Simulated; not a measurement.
**CH6BN3O: molecular dynamics (part 1 of 2)**

CH6BN3O, computed with RKS PBE0-D4/cc-pVDZ.

It belongs to a series of runs on one base structure; here: dynamics from the highest image of the converged band.

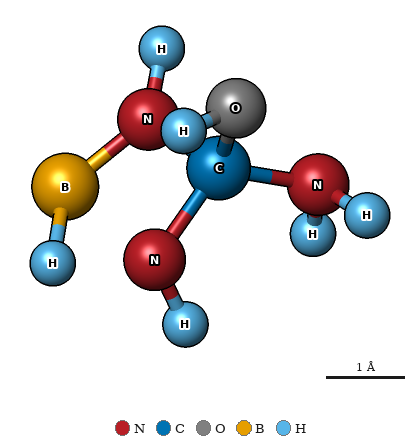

*The input geometry (ball-and-stick view, seen on its broad side).*

Bond lengths as drawn: B–H 1.27 Å, B–N 1.38 Å, C–N 1.43 to 1.48 Å, C–O 1.39 Å, H–N 1.01 to 1.02 Å and H–O 0.97 Å.

Input file
```yaml
crystal:
  periodic: [false, false, false]
  atoms:
    - { symbol: "N", position_ang: [-1.507254, 0.368105, 0.164456] }
    - { symbol: C, position_ang: [-0.082437, 0.356399, 0.108296] }
    - { symbol: O, position_ang: [0.314876, 1.681141, 0.200701] }
    - { symbol: "N", position_ang: [0.460597, -0.483786, 1.16569] }
    - { symbol: B, position_ang: [1.234411, -1.402963, 0.492568] }
    - { symbol: "N", position_ang: [0.581687, -0.274272, -1.058519] }
    - { symbol: H, position_ang: [-1.867238, 0.995827, -0.55262] }
    - { symbol: H, position_ang: [-1.885108, -0.565116, 0.016341] }
    - { symbol: H, position_ang: [1.117414, 1.731268, -0.336983] }
    - { symbol: H, position_ang: [0.311561, -0.301672, 2.149636] }
    - { symbol: H, position_ang: [1.508313, -1.329737, -0.744614] }
    - { symbol: H, position_ang: [-0.109821, -0.830392, -1.570951] }
basis:
  gaussian: { orbitals: cc-pVDZ }
hamiltonian:
  xc: pbe0
  dispersion: d4
md:
  timestep: 0.5
  n_steps: 144
  ensemble: nve
  temperature: 300.0
  initial_velocities: maxwell_boltzmann
  seed: 12234
```

Launched with:
```bash
dft run input.yaml --threads 2 --pin off --max-ram 3072MiB --backend cpu --events-out ev --progress --plain --runs-dir out
```

Log
```
Engine: dft, x86_64-unknown-linux-gnu
Functional definition: PBE0
  parameter a = 0.25
  parameter kappa = 0.804
  parameter beta = 0.06672455060314922
  exchange = (1 - a)*pbe_x(kappa = kappa, mu = beta*pi^2/3) + a*exact_x
  correlation = pbe_c(beta = beta)
1231 factors; integrals over basis functions are off by at most 3.5e-4 eV
mean field evaluation 1: about -8305.5684 eV, gradient 7.3e1 eV
mean field evaluation 2: about -8287.6593 eV, gradient 1.1e2 eV
mean field evaluation 4: about -8315.9096 eV, gradient 8.7e0 eV
mean field evaluation 8: about -8316.1596 eV, gradient 4.5e-1 eV
mean field evaluation 16: about -8316.1601 eV, gradient 5.3e-5 eV
mean field -8316.16008984 eV, -305.6132464060 hartree, gradient 5.3e-5 eV, S^2 0.000000; 0 other end points of the search recorded, 0 dependent functions left out
the calculation of the forces begins
reference -8316.16011531 eV, -305.6132473419 hartree; 23, 23 occupied and 91, 91 virtual orbitals, 1231 factors
md step     0: t =     0.00 fs  T =   300.0 K  F+E_penalty+E_count = -8316.37797845 eV  E_kin = 0.387780 eV  conserved = -8315.99019845 eV  (29 SCF iters)
these checks for a lower state are left out or cut short: starts, cluster_reference, orbital_swaps, neighbouring_geometries, increment
1231 factors; integrals over basis functions are off by at most 3.5e-4 eV
mean field -8316.15357590 eV, -305.6130070231 hartree, gradient 1.6e-5 eV, S^2 0.000000; 0 other end points of the search recorded, 0 dependent functions left out
the calculation of the forces begins
reference -8316.15360132 eV, -305.6130079571 hartree; 23, 23 occupied and 91, 91 virtual orbitals, 1231 factors
md step     1: t =     0.50 fs  T =   295.0 K  F+E_penalty+E_count = -8316.37139844 eV  E_kin = 0.381306 eV  conserved = -8315.99009218 eV  (34 SCF iters, 3 dispersion substeps)
[... from here on the SCF iterations and repeated set-up lines of each step are left out, up to the last step ...]
md step     2: t =     1.00 fs  T =   281.4 K  F+E_penalty+E_count = -8316.35349359 eV  E_kin = 0.363677 eV  conserved = -8315.98981671 eV  (34 SCF iters, 3 dispersion substeps)
md step     3: t =     1.50 fs  T =   262.3 K  F+E_penalty+E_count = -8316.32852092 eV  E_kin = 0.339038 eV  conserved = -8315.98948266 eV  (35 SCF iters, 3 dispersion substeps)
md step     4: t =     2.00 fs  T =   241.7 K  F+E_penalty+E_count = -8316.30161701 eV  E_kin = 0.312379 eV  conserved = -8315.98923808 eV  (34 SCF iters, 3 dispersion substeps)
md step     5: t =     2.50 fs  T =   222.3 K  F+E_penalty+E_count = -8316.27654667 eV  E_kin = 0.287366 eV  conserved = -8315.98918101 eV  (33 SCF iters, 3 dispersion substeps)
md step     6: t =     3.00 fs  T =   205.0 K  F+E_penalty+E_count = -8316.25422366 eV  E_kin = 0.264927 eV  conserved = -8315.98929627 eV  (33 SCF iters, 3 dispersion substeps)
md step     7: t =     3.50 fs  T =   188.3 K  F+E_penalty+E_count = -8316.23292799 eV  E_kin = 0.243458 eV  conserved = -8315.98947016 eV  (33 SCF iters, 3 dispersion substeps)
md step     8: t =     4.00 fs  T =   170.5 K  F+E_penalty+E_count = -8316.21001101 eV  E_kin = 0.220442 eV  conserved = -8315.98956864 eV  (33 SCF iters, 3 dispersion substeps)
md step     9: t =     4.50 fs  T =   150.4 K  F+E_penalty+E_count = -8316.18393721 eV  E_kin = 0.194422 eV  conserved = -8315.98951501 eV  (33 SCF iters, 3 dispersion substeps)
md step    10: t =     5.00 fs  T =   128.6 K  F+E_penalty+E_count = -8316.15549479 eV  E_kin = 0.166178 eV  conserved = -8315.98931676 eV  (33 SCF iters, 3 dispersion substeps)
md step    11: t =     5.50 fs  T =   107.3 K  F+E_penalty+E_count = -8316.12772726 eV  E_kin = 0.138684 eV  conserved = -8315.98904370 eV  (33 SCF iters, 3 dispersion substeps)
md step    12: t =     6.00 fs  T =    89.8 K  F+E_penalty+E_count = -8316.10487897 eV  E_kin = 0.116092 eV  conserved = -8315.98878707 eV  (34 SCF iters, 3 dispersion substeps)
md step    13: t =     6.50 fs  T =    79.2 K  F+E_penalty+E_count = -8316.09097129 eV  E_kin = 0.102347 eV  conserved = -8315.98862434 eV  (27 SCF iters, 3 dispersion substeps)
md step    14: t =     7.00 fs  T =    77.3 K  F+E_penalty+E_count = -8316.08856778 eV  E_kin = 0.099969 eV  conserved = -8315.98859893 eV  (25 SCF iters, 3 dispersion substeps)
md step    15: t =     7.50 fs  T =    84.6 K  F+E_penalty+E_count = -8316.09807550 eV  E_kin = 0.109364 eV  conserved = -8315.98871127 eV  (26 SCF iters, 3 dispersion substeps)
md step    16: t =     8.00 fs  T =    99.7 K  F+E_penalty+E_count = -8316.11773906 eV  E_kin = 0.128821 eV  conserved = -8315.98891821 eV  (33 SCF iters, 3 dispersion substeps)
md step    17: t =     8.50 fs  T =   120.1 K  F+E_penalty+E_count = -8316.14433578 eV  E_kin = 0.155195 eV  conserved = -8315.98914084 eV  (33 SCF iters, 3 dispersion substeps)
md step    18: t =     9.00 fs  T =   143.2 K  F+E_penalty+E_count = -8316.17443051 eV  E_kin = 0.185145 eV  conserved = -8315.98928533 eV  (30 SCF iters, 3 dispersion substeps)
md step    19: t =     9.50 fs  T =   167.5 K  F+E_penalty+E_count = -8316.20584162 eV  E_kin = 0.216563 eV  conserved = -8315.98927846 eV  (34 SCF iters, 3 dispersion substeps)
md step    20: t =    10.00 fs  T =   193.1 K  F+E_penalty+E_count = -8316.23875212 eV  E_kin = 0.249643 eV  conserved = -8315.98910886 eV  (33 SCF iters, 3 dispersion substeps)
md step    21: t =    10.50 fs  T =   222.0 K  F+E_penalty+E_count = -8316.27584366 eV  E_kin = 0.286995 eV  conserved = -8315.98884900 eV  (33 SCF iters, 3 dispersion substeps)
md step    22: t =    11.00 fs  T =   257.3 K  F+E_penalty+E_count = -8316.32116587 eV  E_kin = 0.332540 eV  conserved = -8315.98862626 eV  (35 SCF iters, 3 dispersion substeps)
md step    23: t =    11.50 fs  T =   301.4 K  F+E_penalty+E_count = -8316.37819501 eV  E_kin = 0.389645 eV  conserved = -8315.98855023 eV  (35 SCF iters, 3 dispersion substeps)
md step    24: t =    12.00 fs  T =   355.5 K  F+E_penalty+E_count = -8316.44819098 eV  E_kin = 0.459550 eV  conserved = -8315.98864051 eV  (35 SCF iters, 3 dispersion substeps)
md step    25: t =    12.50 fs  T =   418.6 K  F+E_penalty+E_count = -8316.52990738 eV  E_kin = 0.541090 eV  conserved = -8315.98881699 eV  (35 SCF iters, 3 dispersion substeps)
md step    26: t =    13.00 fs  T =   488.8 K  F+E_penalty+E_count = -8316.62081063 eV  E_kin = 0.631854 eV  conserved = -8315.98895627 eV  (35 SCF iters, 3 dispersion substeps)
md step    27: t =    13.50 fs  T =   564.8 K  F+E_penalty+E_count = -8316.71897147 eV  E_kin = 0.730002 eV  conserved = -8315.98896969 eV  (35 SCF iters, 3 dispersion substeps)
md step    28: t =    14.00 fs  T =   646.5 K  F+E_penalty+E_count = -8316.82447762 eV  E_kin = 0.835631 eV  conserved = -8315.98884641 eV  (35 SCF iters, 3 dispersion substeps)
md step    29: t =    14.50 fs  T =   735.8 K  F+E_penalty+E_count = -8316.93968593 eV  E_kin = 0.951036 eV  conserved = -8315.98864963 eV  (34 SCF iters, 3 dispersion substeps)
md step    30: t =    15.00 fs  T =   835.4 K  F+E_penalty+E_count = -8317.06832978 eV  E_kin = 1.079843 eV  conserved = -8315.98848685 eV  (34 SCF iters, 3 dispersion substeps)
md step    31: t =    15.50 fs  T =   948.1 K  F+E_penalty+E_count = -8317.21393833 eV  E_kin = 1.225468 eV  conserved = -8315.98847025 eV  (34 SCF iters, 3 dispersion substeps)
md step    32: t =    16.00 fs  T =  1074.9 K  F+E_penalty+E_count = -8317.37815307 eV  E_kin = 1.389466 eV  conserved = -8315.98868659 eV  (34 SCF iters, 3 dispersion substeps)
md step    33: t =    16.50 fs  T =  1214.8 K  F+E_penalty+E_count = -8317.55943234 eV  E_kin = 1.570260 eV  conserved = -8315.98917217 eV  (33 SCF iters, 3 dispersion substeps)
md step    34: t =    17.00 fs  T =  1363.6 K  F+E_penalty+E_count = -8317.75251354 eV  E_kin = 1.762617 eV  conserved = -8315.98989655 eV  (32 SCF iters, 3 dispersion substeps)
md step    35: t =    17.50 fs  T =  1514.9 K  F+E_penalty+E_count = -8317.94885626 eV  E_kin = 1.958096 eV  conserved = -8315.99076036 eV  (32 SCF iters, 3 dispersion substeps)
md step    36: t =    18.00 fs  T =  1660.6 K  F+E_penalty+E_count = -8318.13808470 eV  E_kin = 2.146472 eV  conserved = -8315.99161269 eV  (29 SCF iters, 5 dispersion substeps)
md step    37: t =    18.50 fs  T =  1793.2 K  F+E_penalty+E_count = -8318.31014688 eV  E_kin = 2.317853 eV  conserved = -8315.99229359 eV  (31 SCF iters, 5 dispersion substeps)
md step    38: t =    19.00 fs  T =  1906.9 K  F+E_penalty+E_count = -8318.45757747 eV  E_kin = 2.464888 eV  conserved = -8315.99268928 eV  (31 SCF iters, 5 dispersion substeps)
md step    39: t =    19.50 fs  T =  1999.3 K  F+E_penalty+E_count = -8318.57703407 eV  E_kin = 2.584249 eV  conserved = -8315.99278524 eV  (31 SCF iters, 5 dispersion substeps)
md step    40: t =    20.00 fs  T =  2070.8 K  F+E_penalty+E_count = -8318.66939114 eV  E_kin = 2.676716 eV  conserved = -8315.99267539 eV  (31 SCF iters, 5 dispersion substeps)
md step    41: t =    20.50 fs  T =  2124.2 K  F+E_penalty+E_count = -8318.73827791 eV  E_kin = 2.745765 eV  conserved = -8315.99251249 eV  (31 SCF iters, 5 dispersion substeps)
md step    42: t =    21.00 fs  T =  2162.6 K  F+E_penalty+E_count = -8318.78774483 eV  E_kin = 2.795320 eV  conserved = -8315.99242521 eV  (31 SCF iters, 5 dispersion substeps)
md step    43: t =    21.50 fs  T =  2187.6 K  F+E_penalty+E_count = -8318.82010004 eV  E_kin = 2.827656 eV  conserved = -8315.99244407 eV  (31 SCF iters, 3 dispersion substeps)
md step    44: t =    22.00 fs  T =  2199.1 K  F+E_penalty+E_count = -8318.83508439 eV  E_kin = 2.842594 eV  conserved = -8315.99249022 eV  (31 SCF iters, 3 dispersion substeps)
md step    45: t =    22.50 fs  T =  2196.5 K  F+E_penalty+E_count = -8318.83163224 eV  E_kin = 2.839164 eV  conserved = -8315.99246819 eV  (31 SCF iters, 3 dispersion substeps)
md step    46: t =    23.00 fs  T =  2179.9 K  F+E_penalty+E_count = -8318.81010114 eV  E_kin = 2.817748 eV  conserved = -8315.99235275 eV  (31 SCF iters, 3 dispersion substeps)
md step    47: t =    23.50 fs  T =  2151.1 K  F+E_penalty+E_count = -8318.77261349 eV  E_kin = 2.780456 eV  conserved = -8315.99215774 eV  (31 SCF iters, 3 dispersion substeps)
md step    48: t =    24.00 fs  T =  2112.6 K  F+E_penalty+E_count = -8318.72262992 eV  E_kin = 2.730701 eV  conserved = -8315.99192927 eV  (31 SCF iters, 3 dispersion substeps)
md step    49: t =    24.50 fs  T =  2067.6 K  F+E_penalty+E_count = -8318.66424299 eV  E_kin = 2.672516 eV  conserved = -8315.99172669 eV  (31 SCF iters, 3 dispersion substeps)
md step    50: t =    25.00 fs  T =  2018.9 K  F+E_penalty+E_count = -8318.60126654 eV  E_kin = 2.609661 eV  conserved = -8315.99160539 eV  (32 SCF iters, 3 dispersion substeps)
md step    51: t =    25.50 fs  T =  1968.7 K  F+E_penalty+E_count = -8318.53638541 eV  E_kin = 2.544793 eV  conserved = -8315.99159216 eV  (32 SCF iters, 3 dispersion substeps)
md step    52: t =    26.00 fs  T =  1917.9 K  F+E_penalty+E_count = -8318.47072324 eV  E_kin = 2.479056 eV  conserved = -8315.99166722 eV  (32 SCF iters, 3 dispersion substeps)
md step    53: t =    26.50 fs  T =  1866.2 K  F+E_penalty+E_count = -8318.40406394 eV  E_kin = 2.412287 eV  conserved = -8315.99177693 eV  (32 SCF iters, 3 dispersion substeps)
md step    54: t =    27.00 fs  T =  1813.3 K  F+E_penalty+E_count = -8318.33566174 eV  E_kin = 2.343821 eV  conserved = -8315.99184059 eV  (32 SCF iters, 3 dispersion substeps)
md step    55: t =    27.50 fs  T =  1759.0 K  F+E_penalty+E_count = -8318.26548103 eV  E_kin = 2.273703 eV  conserved = -8315.99177774 eV  (28 SCF iters, 3 dispersion substeps)
md step    56: t =    28.00 fs  T =  1705.1 K  F+E_penalty+E_count = -8318.19554422 eV  E_kin = 2.203992 eV  conserved = -8315.99155174 eV  (31 SCF iters, 3 dispersion substeps)
md step    57: t =    28.50 fs  T =  1655.0 K  F+E_penalty+E_count = -8318.13050470 eV  E_kin = 2.139261 eV  conserved = -8315.99124352 eV  (31 SCF iters, 3 dispersion substeps)
md step    58: t =    29.00 fs  T =  1612.9 K  F+E_penalty+E_count = -8318.07593146 eV  E_kin = 2.084899 eV  conserved = -8315.99103248 eV  (31 SCF iters, 3 dispersion substeps)
md step    59: t =    29.50 fs  T =  1582.3 K  F+E_penalty+E_count = -8318.03649049 eV  E_kin = 2.045297 eV  conserved = -8315.99119324 eV  (31 SCF iters, 3 dispersion substeps)
md step    60: t =    30.00 fs  T =  1562.3 K  F+E_penalty+E_count = -8318.01151660 eV  E_kin = 2.019423 eV  conserved = -8315.99209405 eV  (31 SCF iters, 3 dispersion substeps)
md step    61: t =    30.50 fs  T =  1543.0 K  F+E_penalty+E_count = -8317.98836816 eV  E_kin = 1.994541 eV  conserved = -8315.99382712 eV  (31 SCF iters, 3 dispersion substeps)
md step    62: t =    31.00 fs  T =  1506.3 K  F+E_penalty+E_count = -8317.94321270 eV  E_kin = 1.947007 eV  conserved = -8315.99620527 eV  (31 SCF iters, 3 dispersion substeps)
md step    63: t =    31.50 fs  T =  1428.8 K  F+E_penalty+E_count = -8317.84533127 eV  E_kin = 1.846886 eV  conserved = -8315.99844569 eV  (31 SCF iters, 3 dispersion substeps)
md step    64: t =    32.00 fs  T =  1292.9 K  F+E_penalty+E_count = -8317.67012856 eV  E_kin = 1.671254 eV  conserved = -8315.99887470 eV  (31 SCF iters, 3 dispersion substeps)
md step    65: t =    32.50 fs  T =  1105.7 K  F+E_penalty+E_count = -8317.42457414 eV  E_kin = 1.429212 eV  conserved = -8315.99536248 eV  (31 SCF iters, 3 dispersion substeps)
md step    66: t =    33.00 fs  T =   919.3 K  F+E_penalty+E_count = -8317.17592681 eV  E_kin = 1.188304 eV  conserved = -8315.98762320 eV  (31 SCF iters, 3 dispersion substeps)
md step    67: t =    33.50 fs  T =   826.4 K  F+E_penalty+E_count = -8317.04855706 eV  E_kin = 1.068187 eV  conserved = -8315.98037004 eV  (31 SCF iters, 3 dispersion substeps)
md step    68: t =    34.00 fs  T =   905.4 K  F+E_penalty+E_count = -8317.15097955 eV  E_kin = 1.170302 eV  conserved = -8315.98067721 eV  (31 SCF iters, 3 dispersion substeps)
md step    69: t =    34.50 fs  T =  1151.7 K  F+E_penalty+E_count = -8317.47773838 eV  E_kin = 1.488742 eV  conserved = -8315.98899605 eV  (31 SCF iters, 3 dispersion substeps)
md step    70: t =    35.00 fs  T =  1474.6 K  F+E_penalty+E_count = -8317.90427224 eV  E_kin = 1.906015 eV  conserved = -8315.99825772 eV  (31 SCF iters, 3 dispersion substeps)
md step    71: t =    35.50 fs  T =  1765.2 K  F+E_penalty+E_count = -8318.28461698 eV  E_kin = 2.281671 eV  conserved = -8316.00294554 eV  (31 SCF iters, 3 dispersion substeps)
md step    72: t =    36.00 fs  T =  1957.9 K  F+E_penalty+E_count = -8318.53379324 eV  E_kin = 2.530819 eV  conserved = -8316.00297380 eV  (31 SCF iters, 3 dispersion substeps)
md step    73: t =    36.50 fs  T =  2039.0 K  F+E_penalty+E_count = -8318.63620242 eV  E_kin = 2.635632 eV  conserved = -8316.00057032 eV  (31 SCF iters, 5 dispersion substeps)
md step    74: t =    37.00 fs  T =  2026.0 K  F+E_penalty+E_count = -8318.61642818 eV  E_kin = 2.618869 eV  conserved = -8315.99755882 eV  (28 SCF iters, 5 dispersion substeps)
md step    75: t =    37.50 fs  T =  1948.1 K  F+E_penalty+E_count = -8318.51288272 eV  E_kin = 2.518094 eV  conserved = -8315.99478898 eV  (31 SCF iters, 5 dispersion substeps)
md step    76: t =    38.00 fs  T =  1835.4 K  F+E_penalty+E_count = -8318.36507112 eV  E_kin = 2.372378 eV  conserved = -8315.99269342 eV  (31 SCF iters, 5 dispersion substeps)
md step    77: t =    38.50 fs  T =  1709.1 K  F+E_penalty+E_count = -8318.20034045 eV  E_kin = 2.209245 eV  conserved = -8315.99109539 eV  (31 SCF iters, 5 dispersion substeps)
md step    78: t =    39.00 fs  T =  1582.2 K  F+E_penalty+E_count = -8318.03514934 eV  E_kin = 2.045153 eV  conserved = -8315.98999592 eV  (31 SCF iters, 5 dispersion substeps)
md step    79: t =    39.50 fs  T =  1467.2 K  F+E_penalty+E_count = -8317.88599685 eV  E_kin = 1.896554 eV  conserved = -8315.98944303 eV  (32 SCF iters, 5 dispersion substeps)
md step    80: t =    40.00 fs  T =  1371.4 K  F+E_penalty+E_count = -8317.76192055 eV  E_kin = 1.772649 eV  conserved = -8315.98927144 eV  (32 SCF iters, 5 dispersion substeps)
md step    81: t =    40.50 fs  T =  1296.6 K  F+E_penalty+E_count = -8317.66525711 eV  E_kin = 1.675953 eV  conserved = -8315.98930430 eV  (32 SCF iters, 5 dispersion substeps)
md step    82: t =    41.00 fs  T =  1242.2 K  F+E_penalty+E_count = -8317.59511159 eV  E_kin = 1.605718 eV  conserved = -8315.98939381 eV  (32 SCF iters, 5 dispersion substeps)
md step    83: t =    41.50 fs  T =  1207.2 K  F+E_penalty+E_count = -8317.54982167 eV  E_kin = 1.560376 eV  conserved = -8315.98944588 eV  (32 SCF iters, 5 dispersion substeps)
md step    84: t =    42.00 fs  T =  1190.6 K  F+E_penalty+E_count = -8317.52844045 eV  E_kin = 1.539016 eV  conserved = -8315.98942396 eV  (32 SCF iters, 5 dispersion substeps)
md step    85: t =    42.50 fs  T =  1192.9 K  F+E_penalty+E_count = -8317.53129580 eV  E_kin = 1.541959 eV  conserved = -8315.98933669 eV  (32 SCF iters, 5 dispersion substeps)
md step    86: t =    43.00 fs  T =  1215.1 K  F+E_penalty+E_count = -8317.55982212 eV  E_kin = 1.570600 eV  conserved = -8315.98922252 eV  (32 SCF iters, 5 dispersion substeps)
md step    87: t =    43.50 fs  T =  1258.5 K  F+E_penalty+E_count = -8317.61592941 eV  E_kin = 1.626797 eV  conserved = -8315.98913239 eV  (32 SCF iters, 5 dispersion substeps)
md step    88: t =    44.00 fs  T =  1324.5 K  F+E_penalty+E_count = -8317.70118156 eV  E_kin = 1.712064 eV  conserved = -8315.98911725 eV  (32 SCF iters, 5 dispersion substeps)
md step    89: t =    44.50 fs  T =  1413.3 K  F+E_penalty+E_count = -8317.81599904 eV  E_kin = 1.826778 eV  conserved = -8315.98922115 eV  (32 SCF iters, 5 dispersion substeps)
md step    90: t =    45.00 fs  T =  1523.7 K  F+E_penalty+E_count = -8317.95899660 eV  E_kin = 1.969510 eV  conserved = -8315.98948618 eV  (32 SCF iters, 5 dispersion substeps)
md step    91: t =    45.50 fs  T =  1652.8 K  F+E_penalty+E_count = -8318.12634242 eV  E_kin = 2.136369 eV  conserved = -8315.98997304 eV  (31 SCF iters, 5 dispersion substeps)
md step    92: t =    46.00 fs  T =  1794.5 K  F+E_penalty+E_count = -8318.31038601 eV  E_kin = 2.319567 eV  conserved = -8315.99081927 eV  (31 SCF iters, 5 dispersion substeps)
md step    93: t =    46.50 fs  T =  1937.1 K  F+E_penalty+E_count = -8318.49602918 eV  E_kin = 2.503931 eV  conserved = -8315.99209817 eV  (31 SCF iters, 5 dispersion substeps)
md step    94: t =    47.00 fs  T =  2068.6 K  F+E_penalty+E_count = -8318.66785096 eV  E_kin = 2.673880 eV  conserved = -8315.99397077 eV  (31 SCF iters, 5 dispersion substeps)
md step    95: t =    47.50 fs  T =  2174.0 K  F+E_penalty+E_count = -8318.80679772 eV  E_kin = 2.810072 eV  conserved = -8315.99672537 eV  (31 SCF iters, 5 dispersion substeps)
md step    96: t =    48.00 fs  T =  2222.8 K  F+E_penalty+E_count = -8318.87316489 eV  E_kin = 2.873254 eV  conserved = -8315.99991092 eV  (31 SCF iters, 5 dispersion substeps)
md step    97: t =    48.50 fs  T =  2184.3 K  F+E_penalty+E_count = -8318.82554061 eV  E_kin = 2.823461 eV  conserved = -8316.00207956 eV  (31 SCF iters, 5 dispersion substeps)
md step    98: t =    49.00 fs  T =  2044.1 K  F+E_penalty+E_count = -8318.64281343 eV  E_kin = 2.642191 eV  conserved = -8316.00062220 eV  (31 SCF iters, 5 dispersion substeps)
md step    99: t =    49.50 fs  T =  1830.1 K  F+E_penalty+E_count = -8318.35925859 eV  E_kin = 2.365530 eV  conserved = -8315.99372854 eV  (31 SCF iters, 5 dispersion substeps)
md step   100: t =    50.00 fs  T =  1624.5 K  F+E_penalty+E_count = -8318.08438925 eV  E_kin = 2.099852 eV  conserved = -8315.98453704 eV  (32 SCF iters, 5 dispersion substeps)
md step   101: t =    50.50 fs  T =  1525.5 K  F+E_penalty+E_count = -8317.95292079 eV  E_kin = 1.971867 eV  conserved = -8315.98105399 eV  (31 SCF iters, 5 dispersion substeps)
md step   102: t =    51.00 fs  T =  1569.6 K  F+E_penalty+E_count = -8318.01540729 eV  E_kin = 2.028922 eV  conserved = -8315.98648499 eV  (31 SCF iters, 5 dispersion substeps)
md step   103: t =    51.50 fs  T =  1702.2 K  F+E_penalty+E_count = -8318.19491715 eV  E_kin = 2.200216 eV  conserved = -8315.99470157 eV  (32 SCF iters, 5 dispersion substeps)
md step   104: t =    52.00 fs  T =  1831.7 K  F+E_penalty+E_count = -8318.36695171 eV  E_kin = 2.367661 eV  conserved = -8315.99929085 eV  (31 SCF iters, 5 dispersion substeps)
md step   105: t =    52.50 fs  T =  1896.8 K  F+E_penalty+E_count = -8318.45132256 eV  E_kin = 2.451784 eV  conserved = -8315.99953894 eV  (31 SCF iters, 5 dispersion substeps)
```

Cost: the PBE0-D4/cc-pVDZ dynamics run behind this (12 atoms in its input) needed 9.1 min of wall time on 2 threads of Intel Xeon Platinum 8259CL (Skylake/Cascade Lake), with a peak memory of 0.28 GiB. The host was shared with other jobs. The program was a development build.
